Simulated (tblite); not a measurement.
Geometry relaxation of C4H9FS2Si

The run: geometry relaxation of C4H9FS2Si. Method and program: GFN2-xTB geometry optimisation, gas phase (tblite 0.8.0).

It belongs to a series of runs on one base structure; here: constitutional isomer.

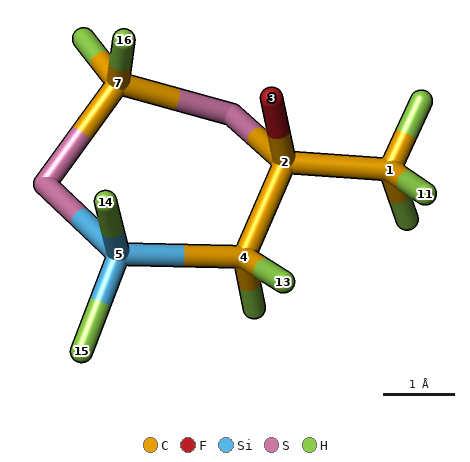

The input geometry (stick view, seen at a tilt; atoms are numbered from 1 in the order of the input).

### Input
```
{"job": {"kind": "relax", "xc": "GFN2-xTB", "basis": "xTB"}, "charge": 0, "multiplicity": 1}
C     -1.534600    -1.136300    -1.118000
C     -0.556900    -0.546500    -0.120500
F     -1.025400    -0.840400     1.135100
C     -0.462000     0.974900    -0.280700
Si     0.548900     1.845500     1.018700
S      2.417400     0.820200     1.110900
C      1.875700    -0.895700     1.180000
S      1.050600    -1.408000    -0.335600
H     -1.233000    -0.955200    -2.152400
H     -1.677700    -2.212800    -0.964000
H     -2.537000    -0.688700    -0.975800
H     -0.087000     1.213600    -1.269900
H     -1.477600     1.390500    -0.203300
H     -0.092000     1.780000     2.341300
H      0.773200     3.273500     0.638800
H      1.242300    -1.083700     2.071700
H      2.768200    -1.518800     1.300300
```

The first line tells a small driver script what to run in tblite; the rest is the geometry in Å.

Run on 1 CPU thread, shared host.

Launch command:
```bash
OMP_NUM_THREADS=1 python <driver script> task.json out
```

### Log
```
step      E/eV     max force
  0    -710.99151    1.323
  1    -711.06175    0.542
  2    -711.08555    0.323
  3    -711.09629    0.320
  4    -711.11047    0.345
  5    -711.11838    0.215
  6    -711.12452    0.170
  7    -711.12912    0.182
  8    -711.13306    0.158
  9    -711.13600    0.130
 10    -711.13791    0.097
 11    -711.13921    0.090
 12    -711.14039    0.081
 13    -711.14143    0.077
 14    -711.14224    0.080
 15    -711.14280    0.064
 16    -711.14319    0.053
 17    -711.14349    0.041
 18    -711.14375    0.041
 19    -711.14398    0.040
 20    -711.14416    0.041
 21    -711.14430    0.033
 22    -711.14444    0.034
 23    -711.14464    0.037
 24    -711.14491    0.047
 25    -711.14521    0.047
 26    -711.14550    0.037
 27    -711.14578    0.045
 28    -711.14604    0.040
 29    -711.14626    0.031
 30    -711.14641    0.030
 31    -711.14652    0.029
 32    -711.14664    0.028
 33    -711.14676    0.025
 34    -711.14685    0.029
 35    -711.14694    0.030
 36    -711.14707    0.033
 37    -711.14724    0.045
 38    -711.14741    0.036
 39    -711.14753    0.027
 40    -711.14763    0.026
 41    -711.14773    0.032
 42    -711.14785    0.039
 43    -711.14796    0.028
 44    -711.14803    0.018
 45    -711.14807    0.014
 46    -711.14810    0.017
 47    -711.14814    0.016
 48    -711.14818    0.018
 49    -711.14821    0.015
 50    -711.14824    0.016
 51    -711.14826    0.016
 52    -711.14828    0.010
```

### Trajectory as extended XYZ (Å, eV, eV/Å), 13 of the 53 frames kept, from step=0 to step=52
```
17
Properties=species:S:1:pos:R:3:forces:R:3 step=0 energy=-710.99151
C    -1.5346   -1.1363   -1.1180   -0.9280  -0.1930  -0.2960
C    -0.5569   -0.5465   -0.1205   -0.3240   0.3250  -0.5560
F    -1.0254   -0.8404    1.1351   -0.0130   0.0570   0.3980
C    -0.4620    0.9749   -0.2807   -0.6670  -0.3060  -0.1240
Si    0.5489    1.8455    1.0187    0.2550   1.0550   0.7560
S     2.4174    0.8202    1.1109    0.6470   0.4650   0.2340
C     1.8757   -0.8957    1.1800   -0.1630  -0.4410   0.6930
S     1.0506   -1.4080   -0.3356   -0.0070  -0.2690  -0.0880
H    -1.2330   -0.9552   -2.1524    0.1130  -0.0610   0.2830
H    -1.6777   -2.2128   -0.9640    0.3230   0.2190  -0.0210
H    -2.5370   -0.6887   -0.9758    0.4930  -0.0200  -0.0040
H    -0.0870    1.2136   -1.2699    0.0230  -0.1340  -0.1940
H    -1.4776    1.3905   -0.2033    0.1100  -0.2470  -0.1820
H    -0.0920    1.7800    2.3413    0.0730  -0.0810  -0.1650
H     0.7732    3.2735    0.6388    0.0500  -0.7500   0.1070
H     1.2423   -1.0837    2.0717    0.1100   0.2130  -0.5950
H     2.7682   -1.5188    1.3003   -0.0950   0.1700  -0.2470
17
Properties=species:S:1:pos:R:3:forces:R:3 step=4 energy=-711.11047
C    -1.5662   -1.1439   -1.1283    0.0750   0.0540   0.0910
C    -0.5853   -0.5405   -0.1398    0.1620   0.0430   0.1680
F    -1.0220   -0.8278    1.1455   -0.0730   0.0540  -0.0140
C    -0.4741    0.9731   -0.2797   -0.0140  -0.0210  -0.0050
Si    0.5628    1.8694    1.0527   -0.0030  -0.3330  -0.0900
S     2.4584    0.8480    1.1401   -0.0490  -0.0570   0.1420
C     1.8766   -0.8954    1.1883    0.0260   0.1780  -0.0800
S     1.0409   -1.4205   -0.3311   -0.0810   0.0850   0.0260
H    -1.2235   -0.9611   -2.1408    0.0030  -0.0160  -0.0400
H    -1.6528   -2.2137   -0.9644    0.0060  -0.0450   0.0010
H    -2.5349   -0.6773   -0.9759   -0.1160  -0.0240  -0.0620
H    -0.0900    1.1971   -1.2767   -0.0010  -0.0530   0.0430
H    -1.4895    1.3737   -0.2228    0.0040  -0.0230  -0.0720
H    -0.0927    1.7712    2.3454   -0.0390  -0.0620   0.1360
H     0.7882    3.2376    0.6390    0.1460   0.0550  -0.0540
H     1.2275   -1.0664    2.0466   -0.0110   0.1180  -0.1100
H     2.7696   -1.5114    1.2786   -0.0370   0.0470  -0.0810
17
Properties=species:S:1:pos:R:3:forces:R:3 step=9 energy=-711.13600
C    -1.5648   -1.1410   -1.1190   -0.0220  -0.0540  -0.0310
C    -0.5878   -0.5363   -0.1248   -0.1280  -0.0190  -0.0140
F    -1.0393   -0.8101    1.1581   -0.0060   0.0000   0.0040
C    -0.4786    0.9690   -0.2800    0.0210   0.0290   0.0100
Si    0.5610    1.8406    1.0599   -0.0270   0.0730   0.0550
S     2.4696    0.8561    1.1831   -0.0160   0.1060  -0.0380
C     1.8807   -0.8657    1.1722   -0.0270  -0.0410  -0.0270
S     1.0276   -1.4042   -0.3304    0.0410   0.0530  -0.0730
H    -1.2198   -0.9663   -2.1340    0.0370   0.0240   0.0160
H    -1.6422   -2.2134   -0.9619   -0.0230  -0.0310   0.0410
H    -2.5461   -0.6867   -0.9899    0.0130  -0.0380   0.0120
H    -0.0863    1.1781   -1.2747    0.0560  -0.0070  -0.0090
H    -1.4955    1.3645   -0.2463   -0.0030   0.0540   0.0040
H    -0.0945    1.7492    2.3636    0.0170  -0.0530  -0.0490
H     0.8293    3.2059    0.6341    0.0590  -0.0690   0.0150
H     1.2185   -1.0309    2.0159   -0.0220  -0.0100   0.0750
H     2.7611   -1.4967    1.2508    0.0280  -0.0180   0.0080
17
Properties=species:S:1:pos:R:3:forces:R:3 step=13 energy=-711.14143
C    -1.5673   -1.1483   -1.1189   -0.0210   0.0020   0.0200
C    -0.6002   -0.5353   -0.1221    0.0470   0.0220  -0.0210
F    -1.0467   -0.8072    1.1615    0.0150  -0.0180  -0.0250
C    -0.4801    0.9705   -0.2801   -0.0340   0.0010  -0.0070
Si    0.5552    1.8396    1.0652    0.0090  -0.0130  -0.0220
S     2.4656    0.8687    1.1853    0.0160  -0.0700  -0.0290
C     1.8779   -0.8620    1.1675    0.0150   0.0380   0.0360
S     1.0295   -1.3860   -0.3418   -0.0200   0.0310   0.0330
H    -1.2128   -0.9645   -2.1294    0.0020  -0.0380   0.0210
H    -1.6452   -2.2199   -0.9543    0.0150  -0.0150  -0.0070
H    -2.5496   -0.6984   -0.9930   -0.0400  -0.0070  -0.0060
H    -0.0743    1.1722   -1.2724    0.0110  -0.0030   0.0300
H    -1.4941    1.3750   -0.2519    0.0040   0.0490  -0.0270
H    -0.0948    1.7325    2.3641   -0.0410  -0.0300   0.0350
H     0.8526    3.1916    0.6346    0.0240   0.0510   0.0000
H     1.2172   -1.0234    2.0168    0.0190  -0.0230  -0.0310
H     2.7602   -1.4932    1.2456   -0.0210   0.0250   0.0000
17
Properties=species:S:1:pos:R:3:forces:R:3 step=17 energy=-711.14349
C    -1.5711   -1.1516   -1.1164    0.0110   0.0060   0.0020
C    -0.6032   -0.5321   -0.1234   -0.0210   0.0090   0.0210
F    -1.0466   -0.8092    1.1595    0.0050  -0.0020   0.0210
C    -0.4842    0.9736   -0.2801    0.0130   0.0220   0.0070
Si    0.5543    1.8396    1.0668    0.0090   0.0060   0.0140
S     2.4670    0.8669    1.1808    0.0020   0.0300   0.0010
C     1.8781   -0.8563    1.1689   -0.0090  -0.0200  -0.0180
S     1.0287   -1.3749   -0.3429    0.0010  -0.0240  -0.0090
H    -1.2103   -0.9709   -2.1247   -0.0240  -0.0280  -0.0170
H    -1.6437   -2.2243   -0.9515    0.0120   0.0140   0.0110
H    -2.5565   -0.7051   -0.9950    0.0050  -0.0150  -0.0050
H    -0.0668    1.1701   -1.2678    0.0020   0.0160  -0.0070
H    -1.4940    1.3883   -0.2597   -0.0020   0.0120  -0.0280
H    -0.1006    1.7201    2.3665    0.0020  -0.0090  -0.0290
H     0.8659    3.1918    0.6364   -0.0090  -0.0080   0.0270
H     1.2178   -1.0249    2.0153   -0.0100  -0.0040   0.0130
H     2.7583   -1.4890    1.2438    0.0120  -0.0070  -0.0020
17
Properties=species:S:1:pos:R:3:forces:R:3 step=22 energy=-711.14444
C    -1.5714   -1.1522   -1.1146   -0.0070  -0.0090   0.0010
C    -0.6059   -0.5276   -0.1213    0.0020  -0.0070  -0.0260
F    -1.0452   -0.8089    1.1625   -0.0030   0.0290  -0.0170
C    -0.4842    0.9788   -0.2800    0.0000  -0.0130  -0.0180
Si    0.5558    1.8398    1.0684   -0.0170   0.0100  -0.0020
S     2.4674    0.8690    1.1788    0.0000  -0.0330   0.0040
C     1.8772   -0.8573    1.1670    0.0070   0.0080   0.0030
S     1.0261   -1.3740   -0.3441   -0.0020   0.0050   0.0090
H    -1.2149   -0.9808   -2.1265   -0.0020   0.0040   0.0160
H    -1.6392   -2.2243   -0.9448    0.0050   0.0030   0.0230
H    -2.5597   -0.7116   -0.9971    0.0070   0.0000   0.0050
H    -0.0622    1.1731   -1.2663    0.0130  -0.0010  -0.0080
H    -1.4927    1.3981   -0.2708    0.0070  -0.0040   0.0050
H    -0.1046    1.7111    2.3627   -0.0030  -0.0040   0.0050
H     0.8697    3.1931    0.6456   -0.0100   0.0070   0.0220
H     1.2175   -1.0260    2.0152    0.0120   0.0060  -0.0140
H     2.7592   -1.4883    1.2420   -0.0080  -0.0010  -0.0080
17
Properties=species:S:1:pos:R:3:forces:R:3 step=26 energy=-711.14550
C    -1.5732   -1.1565   -1.1121    0.0050   0.0090   0.0230
C    -0.6071   -0.5222   -0.1260    0.0080   0.0110   0.0080
F    -1.0449   -0.7944    1.1607   -0.0130   0.0140  -0.0090
C    -0.4815    0.9828   -0.2875    0.0160   0.0220  -0.0160
Si    0.5529    1.8392    1.0686    0.0020  -0.0040   0.0190
S     2.4653    0.8656    1.1788    0.0100   0.0310  -0.0100
C     1.8780   -0.8587    1.1634   -0.0110   0.0010  -0.0050
S     1.0211   -1.3740   -0.3450    0.0330  -0.0110  -0.0120
H    -1.2213   -0.9914   -2.1270    0.0050  -0.0210   0.0270
H    -1.6315   -2.2263   -0.9238   -0.0210   0.0080  -0.0250
H    -2.5626   -0.7186   -0.9966   -0.0030  -0.0040   0.0140
H    -0.0511    1.1776   -1.2694    0.0130  -0.0080  -0.0340
H    -1.4876    1.4069   -0.2841   -0.0090  -0.0090   0.0000
H    -0.1111    1.6983    2.3598   -0.0050  -0.0050   0.0080
H     0.8684    3.1992    0.6686   -0.0120  -0.0110   0.0080
H     1.2201   -1.0248    2.0122   -0.0080  -0.0210   0.0140
H     2.7594   -1.4906    1.2360   -0.0090  -0.0030  -0.0090
17
Properties=species:S:1:pos:R:3:forces:R:3 step=30 energy=-711.14641
C    -1.5743   -1.1585   -1.1062   -0.0030   0.0000  -0.0080
C    -0.6055   -0.5157   -0.1294    0.0040  -0.0030   0.0030
F    -1.0466   -0.7786    1.1578    0.0210   0.0090   0.0190
C    -0.4761    0.9891   -0.2974    0.0060  -0.0130   0.0010
Si    0.5503    1.8376    1.0717   -0.0040  -0.0080  -0.0050
S     2.4648    0.8671    1.1767   -0.0080  -0.0060  -0.0020
C     1.8770   -0.8591    1.1606    0.0040   0.0050   0.0080
S     1.0218   -1.3745   -0.3475   -0.0190   0.0210   0.0060
H    -1.2251   -1.0040   -2.1225    0.0080   0.0000  -0.0140
H    -1.6299   -2.2269   -0.9109   -0.0180  -0.0040  -0.0060
H    -2.5655   -0.7244   -0.9923    0.0040   0.0140   0.0170
H    -0.0396    1.1798   -1.2784   -0.0090  -0.0010   0.0030
H    -1.4834    1.4119   -0.2956    0.0210  -0.0030  -0.0210
H    -0.1178    1.6863    2.3597   -0.0030  -0.0110   0.0030
H     0.8641    3.2027    0.6897   -0.0090  -0.0030  -0.0020
H     1.2213   -1.0279    2.0114    0.0000  -0.0070  -0.0070
H     2.7576   -1.4927    1.2293    0.0060   0.0090   0.0040
17
Properties=species:S:1:pos:R:3:forces:R:3 step=35 energy=-711.14694
C    -1.5756   -1.1595   -1.1035   -0.0010   0.0040   0.0130
C    -0.6047   -0.5136   -0.1303    0.0120   0.0030   0.0040
F    -1.0413   -0.7671    1.1609    0.0020  -0.0110  -0.0040
C    -0.4717    0.9898   -0.3036   -0.0090   0.0080  -0.0040
Si    0.5469    1.8351    1.0732    0.0010  -0.0090  -0.0070
S     2.4630    0.8671    1.1757   -0.0040   0.0130   0.0110
C     1.8772   -0.8583    1.1601   -0.0010  -0.0080  -0.0040
S     1.0204   -1.3713   -0.3480    0.0170  -0.0220  -0.0100
H    -1.2265   -1.0109   -2.1213   -0.0100   0.0130   0.0100
H    -1.6348   -2.2272   -0.9056   -0.0060  -0.0040   0.0060
H    -2.5650   -0.7228   -0.9855   -0.0030   0.0170  -0.0100
H    -0.0336    1.1800   -1.2836    0.0180  -0.0110   0.0030
H    -1.4771    1.4149   -0.3089   -0.0150   0.0080  -0.0060
H    -0.1225    1.6754    2.3596   -0.0040  -0.0110  -0.0020
H     0.8580    3.2031    0.7012   -0.0070   0.0030  -0.0070
H     1.2218   -1.0319    2.0098    0.0020   0.0040   0.0050
H     2.7586   -1.4908    1.2264    0.0080   0.0030   0.0020
17
Properties=species:S:1:pos:R:3:forces:R:3 step=39 energy=-711.14753
C    -1.5781   -1.1592   -1.0972   -0.0060   0.0140  -0.0020
C    -0.6018   -0.5125   -0.1309    0.0090   0.0080  -0.0020
F    -1.0316   -0.7583    1.1639   -0.0060  -0.0250  -0.0090
C    -0.4697    0.9906   -0.3117    0.0140   0.0010   0.0040
Si    0.5412    1.8314    1.0733    0.0010   0.0030   0.0000
S     2.4596    0.8686    1.1786   -0.0080   0.0090  -0.0010
C     1.8784   -0.8591    1.1586    0.0100   0.0040   0.0030
S     1.0240   -1.3736   -0.3505   -0.0170   0.0130   0.0070
H    -1.2317   -1.0127   -2.1160    0.0020   0.0010  -0.0050
H    -1.6441   -2.2266   -0.8983   -0.0030   0.0120   0.0130
H    -2.5633   -0.7131   -0.9800   -0.0170   0.0000   0.0040
H    -0.0209    1.1759   -1.2878    0.0100  -0.0070   0.0030
H    -1.4741    1.4201   -0.3273    0.0120  -0.0240  -0.0040
H    -0.1288    1.6587    2.3576   -0.0090  -0.0040  -0.0030
H     0.8470    3.2032    0.7108   -0.0030   0.0020  -0.0050
H     1.2236   -1.0350    2.0087    0.0080   0.0000  -0.0060
H     2.7633   -1.4865    1.2248    0.0030  -0.0080   0.0020
17
Properties=species:S:1:pos:R:3:forces:R:3 step=43 energy=-711.14796
C    -1.5812   -1.1556   -1.0936   -0.0010  -0.0020  -0.0080
C    -0.5993   -0.5108   -0.1315   -0.0220  -0.0180   0.0000
F    -1.0272   -0.7588    1.1637   -0.0090   0.0040   0.0030
C    -0.4651    0.9911   -0.3160    0.0020  -0.0150   0.0040
Si    0.5372    1.8304    1.0740   -0.0030   0.0110   0.0130
S     2.4565    0.8715    1.1807    0.0180  -0.0080  -0.0030
C     1.8814   -0.8585    1.1577   -0.0050   0.0060  -0.0050
S     1.0240   -1.3728   -0.3509    0.0210  -0.0050  -0.0050
H    -1.2355   -1.0138   -2.1134   -0.0070  -0.0040  -0.0040
H    -1.6507   -2.2220   -0.8896   -0.0010   0.0130   0.0020
H    -2.5658   -0.7067   -0.9759    0.0110   0.0010   0.0040
H    -0.0091    1.1714   -1.2898    0.0060  -0.0010   0.0050
H    -1.4696    1.4181   -0.3405    0.0040   0.0020  -0.0020
H    -0.1357    1.6466    2.3551   -0.0100   0.0050  -0.0010
H     0.8391    3.2040    0.7159    0.0000   0.0050  -0.0010
H     1.2269   -1.0368    2.0071    0.0030  -0.0010   0.0070
H     2.7671   -1.4854    1.2237   -0.0060   0.0070  -0.0090
17
Properties=species:S:1:pos:R:3:forces:R:3 step=48 energy=-711.14818
C    -1.5829   -1.1543   -1.0928    0.0010  -0.0040   0.0030
C    -0.5989   -0.5125   -0.1316    0.0030   0.0060  -0.0030
F    -1.0272   -0.7585    1.1639    0.0010  -0.0050  -0.0060
C    -0.4619    0.9889   -0.3169    0.0040   0.0060   0.0020
Si    0.5356    1.8305    1.0760   -0.0010   0.0000   0.0010
S     2.4572    0.8727    1.1810   -0.0090   0.0020   0.0000
C     1.8819   -0.8573    1.1566    0.0040   0.0010  -0.0010
S     1.0265   -1.3732   -0.3523   -0.0160   0.0020   0.0080
H    -1.2393   -1.0153   -2.1137   -0.0040  -0.0050   0.0030
H    -1.6556   -2.2193   -0.8851   -0.0050  -0.0090  -0.0070
H    -2.5655   -0.7019   -0.9728    0.0040   0.0020  -0.0010
H    -0.0011    1.1680   -1.2887    0.0070  -0.0040   0.0040
H    -1.4658    1.4174   -0.3481    0.0050   0.0020   0.0040
H    -0.1423    1.6420    2.3543    0.0000   0.0090  -0.0030
H     0.8345    3.2055    0.7186   -0.0010  -0.0070   0.0050
H     1.2294   -1.0378    2.0074    0.0010   0.0030  -0.0050
H     2.7683   -1.4829    1.2206    0.0050   0.0010  -0.0040
17
Properties=species:S:1:pos:R:3:forces:R:3 step=52 energy=-711.14828
C    -1.5839   -1.1548   -1.0919   -0.0040   0.0020  -0.0030
C    -0.5984   -0.5126   -0.1320   -0.0080  -0.0050   0.0020
F    -1.0277   -0.7589    1.1631    0.0010  -0.0010   0.0050
C    -0.4594    0.9886   -0.3171   -0.0020  -0.0040  -0.0050
Si    0.5346    1.8302    1.0777   -0.0060   0.0000   0.0000
S     2.4562    0.8741    1.1811    0.0010   0.0010   0.0010
C     1.8827   -0.8563    1.1554    0.0020  -0.0010  -0.0020
S     1.0253   -1.3738   -0.3519    0.0040  -0.0080   0.0000
H    -1.2425   -1.0178   -2.1137    0.0050  -0.0020   0.0000
H    -1.6592   -2.2197   -0.8836   -0.0010   0.0050  -0.0020
H    -2.5647   -0.6990   -0.9712   -0.0050  -0.0030   0.0000
H     0.0058    1.1654   -1.2870    0.0040   0.0030  -0.0030
H    -1.4624    1.4183   -0.3519    0.0000   0.0050   0.0000
H    -0.1467    1.6415    2.3535    0.0000   0.0060   0.0060
H     0.8321    3.2055    0.7219    0.0020   0.0020   0.0020
H     1.2313   -1.0375    2.0069    0.0020  -0.0010  -0.0010
H     2.7699   -1.4811    1.2174    0.0030   0.0010   0.0000
```

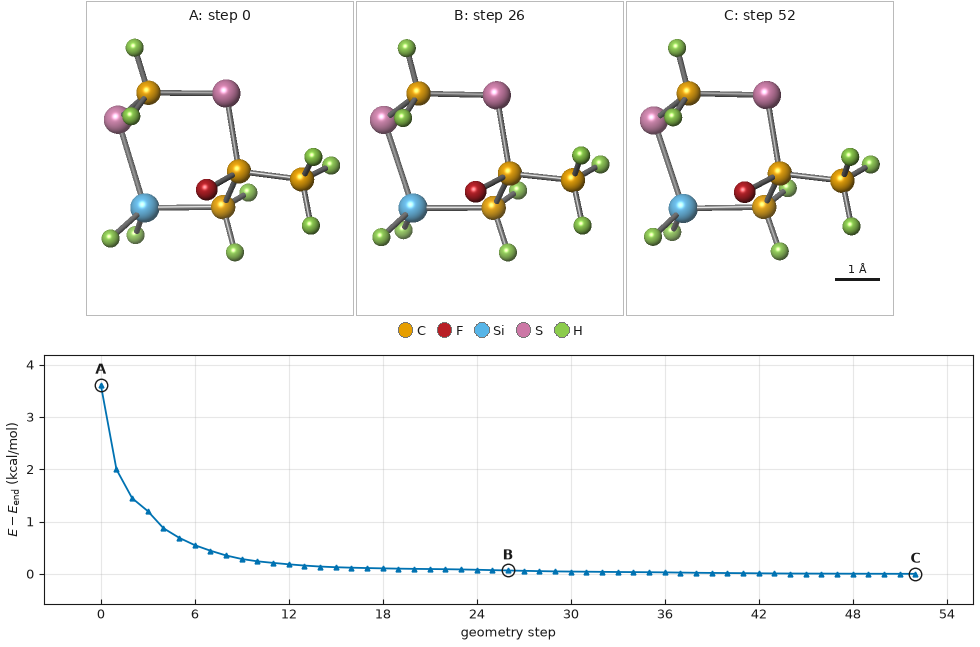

Frames of the relaxation (ball-and-stick view, seen at a tilt) above the curves, on which the letters mark them (steps are counted from 0).

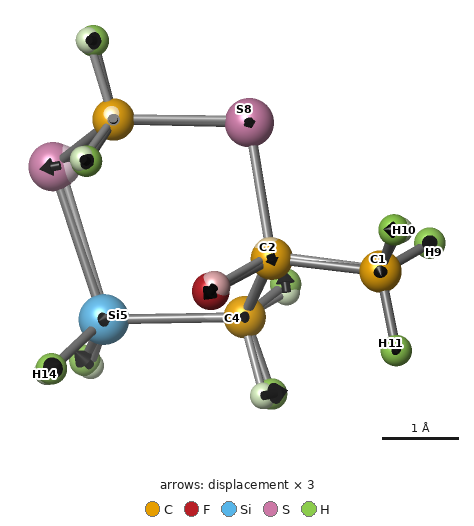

Start (faint) and end (solid) with the displacements as black arrows, magnified 3 times (ball-and-stick view, seen at a tilt). The two geometries are laid on each other by the best rigid fit. The largest moves after the best rigid fit, 0.15 Å, are those of H13 and H14. By element the largest moves are H 0.15 Å, S 0.10 Å, F 0.09 Å, Si 0.06 Å, C 0.06 Å. Among the contacts that change: C4–Si5 1.862 → 1.908 Å, Si5–H15 1.495 → 1.451 Å, S6–C7 1.801 → 1.823 Å, C1–H11 1.107 → 1.088 Å. Among the angles that change: H14–Si5–H15 109.7° → 115.6°, S6–Si5–H15 109.8° → 104.5°, H16–C7–H17 106.3° → 110.4°. After 52 geometry steps the energy has fallen by 3.62 kcal/mol. The largest force component goes from 1.1 to 0.008 eV/Å. (Atoms are counted from 1 in the order of the input.)

### Summary

```json
{"quantity": "outcome", "value": "converged"}
{"quantity": "total energy", "value": "−711.1483 eV"}
{"quantity": "wall time", "value": "1.1 s"}
{"quantity": "peak memory", "value": "0.18 GiB"}
```

Hardware: one thread of Intel Xeon at 2.7 GHz. The machine was shared with other jobs.
